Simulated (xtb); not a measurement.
# Molecular dynamics of SiH₂SClO

The run: molecular dynamics of SiH₂SClO, multiplicity 2. Method and program: GFN2-xTB (xtb 6.7.1).

The geometry was optimised with GFN2-xTB.

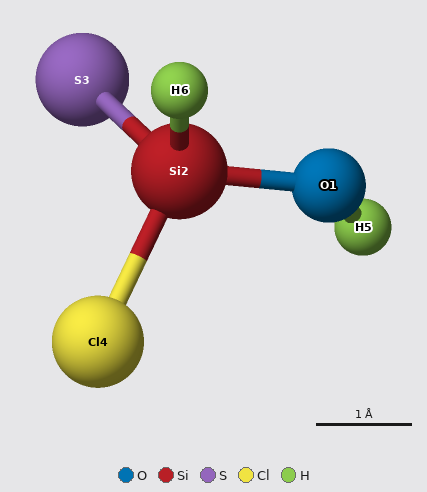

**Figure 1.** The starting structure (ball-and-stick view, seen at a tilt; atoms are numbered from 1 in the order of the input). Bond lengths as drawn: Cl–Si 2.02 Å, H–O 0.96 Å, H–Si 1.44 Å, O–Si 1.61 Å and S–Si 2.14 Å.

### The input (struc.xyz)
```
6
ClH2OSSi
O     -1.06325     0.25676    -0.70787
Si     0.39147     0.02124    -0.04995
S      0.51516     0.97666     1.85730
Cl     0.77515    -1.94418     0.19227
H     -1.89630     0.02489    -0.30248
H      1.27776     0.66462    -0.98926
```

### File input.inp
```
$md
   temp=300
   time=0.2
   step=0.25
   dump=20
   hmass=1
   shake=0
   nvt=false
$end
```

Machine: 1 thread of Intel Xeon @ 2.70GHz, 189 GiB of memory available, shared host.

Launched with:
```bash
xtb --chrg 0 --uhf 1 --input input.inp --md -- struc.xyz > xtb.out
```

### Log
```
* xtb version 6.7.1
   ID    Z sym.   atoms
    1    8 O      1
    2   14 Si     2
    3   16 S      3
    4   17 Cl     4
    5    1 H      5, 6

           -------------------------------------------------
          |                Calculation Setup                |
           -------------------------------------------------

          program call               : xtb --chrg 0 --uhf 1 --input input.inp --md -- struc.xyz
          coordinate file            : struc.xyz
          omp threads                :                     1

           -------------------------------------------------
          |                 G F N 2 - x T B                 |
           -------------------------------------------------

      * Hamiltonian:
        H0-scaling (s, p, d)           1.850000    2.230000    2.230000
        zeta-weighting                 0.500000
      * Dispersion:
        s8                             2.700000
        a1                             0.520000
        a2                             5.000000
        s9                             5.000000
      * Repulsion:
        kExp                           1.500000    1.000000
        rExp                           1.000000
      * Coulomb:
        alpha                          2.000000
        third order                    shell-resolved
        anisotropic                    true
        a3                             3.000000
        a5                             4.000000
        cn-shift                       1.200000
        cn-exp                         4.000000
        max-rad                        5.000000

          ...................................................
          :                      SETUP                      :
          :.................................................:
          :  # basis functions                  36          :
          :  # atomic orbitals                  33          :
          :  # shells                           13          :
          :  # electrons                        25          :
          :  max. iterations                   250          :
          :  Hamiltonian                  GFN2-xTB          :
          :  restarted?                      false          :
          :  GBSA solvation                  false          :
          :  PC potential                    false          :
          :  electronic temp.          300.0000000     K    :
          :  accuracy                    1.0000000          :
          :  -> integral cutoff          0.2500000E+02      :
          :  -> integral neglect         0.1000000E-07      :
          :  -> SCF convergence          0.1000000E-05 Eh   :
          :  -> wf. convergence          0.1000000E-03 e    :
          :  Broyden damping             0.4000000          :
          :  net charge                          0          :
          :  unpaired electrons                  1          :
          ...................................................

 iter      E             dE          RMSdq      gap      omega  full diag
   1    -14.6790698 -0.146791E+02  0.756E+00    6.76       0.0  T
   2    -14.7311819 -0.521122E-01  0.445E+00    5.55       1.0  T
   3    -14.7369373 -0.575530E-02  0.502E+00    6.02       1.0  T
   4    -14.7425859 -0.564870E-02  0.186E+00    6.10       1.0  T
   5    -14.7450539 -0.246791E-02  0.104E+00    5.80       1.0  T
   6    -14.7447402  0.313659E-03  0.121E+00    6.02       1.0  T
   7    -14.7452343 -0.494147E-03  0.778E-01    5.99       1.0  T
   8    -14.7460727 -0.838370E-03  0.129E-01    5.90       1.0  T
   9    -14.7460672  0.554488E-05  0.147E-01    5.92       1.0  T
  10    -14.7460705 -0.330684E-05  0.173E-01    5.90       1.0  T
  11    -14.7460751 -0.460852E-05  0.101E-01    5.90       1.0  T
  12    -14.7460831 -0.802556E-05  0.812E-02    5.90       1.0  T
  13    -14.7460857 -0.256767E-05  0.343E-02    5.91       1.2  T
  14    -14.7460859 -0.207897E-06  0.241E-02    5.91       1.7  T
  15    -14.7460861 -0.259302E-06  0.936E-03    5.91       4.4  T
  16    -14.7460862 -0.359616E-07  0.133E-03    5.91      30.7  T
  17    -14.7460862 -0.140227E-08  0.213E-03    5.91      19.2  T
  18    -14.7460862 -0.150705E-08  0.127E-03    5.91      32.2  T
  19    -14.7460862 -0.578547E-09  0.258E-04    5.91     158.3  T
  20    -14.7460862 -0.283435E-10  0.306E-05    5.91    1334.5  T

   *** convergence criteria satisfied after 20 iterations ***

         #    Occupation            Energy/Eh            Energy/eV
      -------------------------------------------------------------
         1        2.0000           -1.0671865             -29.0396
       ...           ...                  ...                  ...
         7        2.0000           -0.5168739             -14.0649
         8        2.0000           -0.4698363             -12.7849
         9        2.0000           -0.4544425             -12.3660
        10        2.0000           -0.4477944             -12.1851
        11        2.0000           -0.4278818             -11.6433
        12        1.5387           -0.4040123             -10.9937
        13        1.4613           -0.4037179             -10.9857 (HOMO)
        14                         -0.1865882              -5.0773 (LUMO)
        15                         -0.1762030              -4.7947
        16                         -0.1608335              -4.3765
        17                         -0.0841887              -2.2909
        18                         -0.0278077              -0.7567
       ...                                ...                  ...
        33                          0.8167911              22.2260
      -------------------------------------------------------------
                  HL-Gap            0.2171297 Eh            5.9084 eV
             Fermi-level           -0.3495091 Eh           -9.5106 eV

 SCC (total)                   0 d,  0 h,  0 min,  0.015 sec
 SCC setup                      ...        0 min,  0.000 sec (  1.220%)
 Dispersion                     ...        0 min,  0.000 sec (  0.243%)
 classical contributions        ...        0 min,  0.000 sec (  0.104%)
 integral evaluation            ...        0 min,  0.002 sec ( 11.629%)
 iterations                     ...        0 min,  0.010 sec ( 64.091%)
 molecular gradient             ...        0 min,  0.003 sec ( 20.919%)
 printout                       ...        0 min,  0.000 sec (  1.687%)

         :::::::::::::::::::::::::::::::::::::::::::::::::::::
         ::                     SUMMARY                     ::
         :::::::::::::::::::::::::::::::::::::::::::::::::::::
         :: total energy             -14.687163614903 Eh    ::
         :: gradient norm              0.000055619014 Eh/a0 ::
         :: HOMO-LUMO gap              5.908399070834 eV    ::
         ::.................................................::
         :: SCC energy               -14.746084397758 Eh    ::
         :: -> isotropic ES            0.044562435966 Eh    ::
         :: -> anisotropic ES         -0.000326671307 Eh    ::
         :: -> anisotropic XC          0.000006299436 Eh    ::
         :: -> dispersion             -0.004441764622 Eh    ::
         :: repulsion energy           0.058920782855 Eh    ::
         :: add. restraining           0.000000000000 Eh    ::
         :: total charge               0.000000000010 e     ::
         :::::::::::::::::::::::::::::::::::::::::::::::::::::

           -------------------------------------------------
          |                Property Printout                |
           -------------------------------------------------

    * Orbital Energies and Occupations

         #    Occupation            Energy/Eh            Energy/eV
      -------------------------------------------------------------
         1        2.0000           -1.0671865             -29.0396
         2        2.0000           -0.7867954             -21.4098
         3        2.0000           -0.7177384             -19.5307
         4        2.0000           -0.6674799             -18.1631
         5        2.0000           -0.5750635             -15.6483
         6        2.0000           -0.5183643             -14.1054
         7        2.0000           -0.5168739             -14.0649
         8        2.0000           -0.4698363             -12.7849
         9        2.0000           -0.4544425             -12.3660
        10        2.0000           -0.4477944             -12.1851
        11        2.0000           -0.4278818             -11.6433
        12        1.5387           -0.4040123             -10.9937
        13        1.4613           -0.4037179             -10.9857 (HOMO)
        14                         -0.1865882              -5.0773 (LUMO)
        15                         -0.1762030              -4.7947
        16                         -0.1608335              -4.3765
        17                         -0.0841887              -2.2909
        18                         -0.0278077              -0.7567
        19                         -0.0239610              -0.6520
        20                         -0.0091321              -0.2485
        21                         -0.0085721              -0.2333
        22                          0.0022647               0.0616
        23                          0.0090409               0.2460
        24                          0.0096145               0.2616
       ...                                ...                  ...
        33                          0.8167911              22.2260
      -------------------------------------------------------------
                  HL-Gap            0.2171297 Eh            5.9084 eV
             Fermi-level           -0.3495091 Eh           -9.5106 eV

     #   Z          covCN         q      C6AA      α(0)
     1   8 O        1.576    -0.445    21.794     6.299
     2  14 Si       3.375     0.563   107.609    20.553
     3  16 S        0.879    -0.201   147.561    20.547
     4  17 Cl       0.807    -0.222   106.055    15.754
     5   1 H        0.808     0.326     0.646     1.262
     6   1 H        0.923    -0.022     3.472     2.914

 Mol. C6AA /au·bohr⁶  :       1587.918909
 Mol. C8AA /au·bohr⁸  :      71580.300068
 Mol. α(0) /au        :         67.329598

Wiberg/Mayer (AO) data.
largest (>0.10) Wiberg bond orders for each atom

 ---------------------------------------------------------------------------
     #   Z sym  total        # sym  WBO       # sym  WBO       # sym  WBO
 ---------------------------------------------------------------------------
     1   8 O    2.219 --     2 Si   1.221     5 H    0.867
     2  14 Si   4.142 --     1 O    1.221     4 Cl   1.070     3 S    0.973
                             6 H    0.859
     3  16 S    1.125 --     2 Si   0.973
     4  17 Cl   1.215 --     2 Si   1.070
     5   1 H    0.893 --     1 O    0.867
     6   1 H    0.992 --     2 Si   0.859
 ---------------------------------------------------------------------------

Topologies differ in total number of bonds
Writing topology from bond orders to xtbtopo.mol

molecular dipole:
                 x           y           z       tot (Debye)
 q only:       -0.432       0.240      -0.388
   full:       -0.488      -0.143      -0.605       2.009
molecular quadrupole (traceless):
                xx          xy          yy          xz          yz          zz
 q only:        5.447       1.744      -3.140      -1.906      -1.009      -2.307
  q+dip:        7.491       1.704      -2.651      -3.182      -2.856      -4.840
   full:        7.587       1.423      -2.557      -2.904      -2.359      -5.030

           -------------------------------------------------
          | TOTAL ENERGY              -14.687163614903 Eh   |
          | GRADIENT NORM               0.000055619014 Eh/α |
          | HOMO-LUMO GAP               5.908399070834 eV   |
           -------------------------------------------------
           -------------------------------------------------
          |               Molecular Dynamics                |
           -------------------------------------------------
 trajectories on xtb.trj or xtb.trj.<n>

 MD time /ps        :    0.20
 dt /fs             :    0.25
 SCC accuracy       :    2.00
 temperature /K     :  300.00
 max steps          :   800
 block length (av.) :  5000
 dumpstep(trj) /fs  :   20.00    80
 dumpstep(coords)/fs: 1000.00  4000
 H atoms mass (amu) :     1
 # deg. of freedom  :    18
 SHAKE off
         time (ps)    <Epot>      Ekin   <T>   T     Etot       error
      0    0.00      0.00000   0.0342    0.    0.   -14.65296    0.0000
    200    0.05    -14.60137   0.0095  593.  333.   -14.65886    0.0015
    400    0.10    -14.63812   0.0197  606.  691.   -14.65584   -0.0015
    600    0.15    -14.64975   0.0134  587.  471.   -14.65852    0.0011
 average properties
 Epot               :  -14.655553557738372
 Epot (accurate SCC):  -14.673774105689468
 Ekin               :   1.6452925219948015E-002
 Etot               :  -14.639100632518424
 T                  :   577.26975182576678
 normal exit of md()

------------------------------------------------------------------------
------------------------------------------------------------------------
 total:
 *  cpu-time:     0 d,  0 h,  0 min,  6.167 sec
 * ratio c/w:     1.000 speedup
 SCF:
 *  cpu-time:     0 d,  0 h,  0 min,  0.015 sec
 * ratio c/w:     0.978 speedup
 MD:
 *  cpu-time:     0 d,  0 h,  0 min,  6.136 sec
 * ratio c/w:     1.000 speedup
```

### Standard error
```
normal termination of xtb
```

### Trajectory as extended XYZ (Å, eV, eV/Å), 10 frames, from step=0 to step=9
```
6
Properties=species:S:1:pos:R:3 step=0 time_fs=0.0 energy=-399.65808
O    -1.0633    0.2568   -0.7079
Si    0.3915    0.0212   -0.0500
S     0.5152    0.9767    1.8573
Cl    0.7752   -1.9442    0.1923
H    -1.8963    0.0249   -0.3025
H     1.2778    0.6646   -0.9893
6
Properties=species:S:1:pos:R:3 step=1 time_fs=20.0 energy=-399.36329
O    -1.0748    0.2998   -0.6832
Si    0.3464   -0.0194    0.0166
S     0.5396    0.9641    1.8121
Cl    0.7779   -1.9051    0.1877
H    -1.4444   -0.3862   -1.1528
H     1.3402    0.5173   -0.8030
6
Properties=species:S:1:pos:R:3 step=2 time_fs=40.0 energy=-399.17240
O    -1.1473    0.2220   -0.6876
Si    0.3401    0.0419   -0.0398
S     0.5553    1.0095    1.8709
Cl    0.7887   -1.9903    0.1954
H    -1.1722    0.4910   -1.5361
H     1.5167    0.7272   -0.9273
6
Properties=species:S:1:pos:R:3 step=3 time_fs=60.0 energy=-399.38369
O    -1.1097    0.1684   -0.7189
Si    0.3720    0.0277   -0.0613
S     0.5458    1.0364    1.8944
Cl    0.7709   -1.9920    0.1907
H    -1.5250    0.9795   -0.8173
H     1.3113    0.6945   -1.1243
6
Properties=species:S:1:pos:R:3 step=4 time_fs=80.0 energy=-399.22901
O    -1.0497    0.1867   -0.6856
Si    0.4210   -0.0306   -0.0247
S     0.5213    1.0191    1.8242
Cl    0.7310   -1.9124    0.1761
H    -1.7612    0.2255   -0.0381
H     1.4110    0.5253   -0.6960
6
Properties=species:S:1:pos:R:3 step=5 time_fs=100.0 energy=-399.34185
O    -1.0367    0.2437   -0.5730
Si    0.4605    0.0403   -0.0240
S     0.4932    1.0176    1.7947
Cl    0.7196   -1.9771    0.1816
H    -1.7070   -0.5069   -0.6440
H     1.3444    0.6953   -1.1638
6
Properties=species:S:1:pos:R:3 step=6 time_fs=120.0 energy=-399.13706
O    -1.1051    0.2424   -0.5076
Si    0.4694    0.0641   -0.1085
S     0.4913    1.0613    1.8512
Cl    0.7302   -2.0421    0.1893
H    -1.3662   -0.1897   -1.4233
H     1.5337    0.6360   -1.1412
6
Properties=species:S:1:pos:R:3 step=7 time_fs=140.0 energy=-399.15381
O    -1.0743    0.2004   -0.5497
Si    0.4313   -0.0076   -0.0527
S     0.5054    1.0640    1.8210
Cl    0.7411   -1.9898    0.1775
H    -1.5411    0.7244   -1.3170
H     1.4471    0.4650   -0.7511
6
Properties=species:S:1:pos:R:3 step=8 time_fs=160.0 energy=-399.22945
O    -1.0677    0.1740   -0.6596
Si    0.3879   -0.0649    0.0556
S     0.5267    1.0517    1.7769
Cl    0.7478   -1.9390    0.1682
H    -1.1971    1.1732   -0.6410
H     1.2971    0.6432   -0.9675
6
Properties=species:S:1:pos:R:3 step=9 time_fs=180.0 energy=-399.24615
O    -1.0698    0.2194   -0.7200
Si    0.3438   -0.0133   -0.0104
S     0.5561    1.0920    1.8442
Cl    0.7667   -2.0174    0.1778
H    -1.9251    0.5687   -0.5144
H     1.6813    0.5608   -0.7742
```

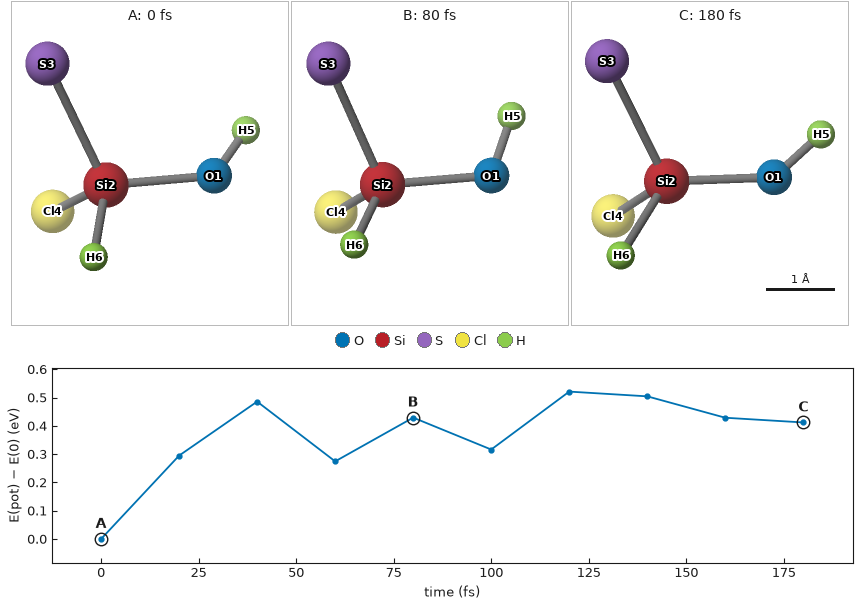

**Figure 2.** Frames of the molecular dynamics (ball-and-stick, seen at a tilt) above the curves, on which the letters mark them. The trajectory kept here has 10 frames over 180 fs. The potential energy ends 0.412 eV above its first value. After an unweighted best fit of the last frame on the first, the root-mean-square displacement is 0.22 Å.

### Results in brief

- outcome: finished
- trajectory: 10 frames kept, 180 fs
- electrons treated: 25
- potential energy (first step): −14.687164 hartree
- dispersion energy (first step): −0.004442 hartree
- basis functions (first step): 36
- wall time: 6.2 s
- peak memory: 0.071 GiB

### Remarks

Settings chosen away from the usual ones: method = gfn2-xtb; task = md; geo = {"prev": "A"}; x = {"md_temperature": 300, "md_time": 0.2, "time_step": 0.25, "md_dump": 20, "hydrogen_mass": 1, "shake": 0, "nvt": "false"}. The record of the run, not the program, notes: no spin polarisation: high-spin states lie too high. So short a trajectory is not equilibrated.
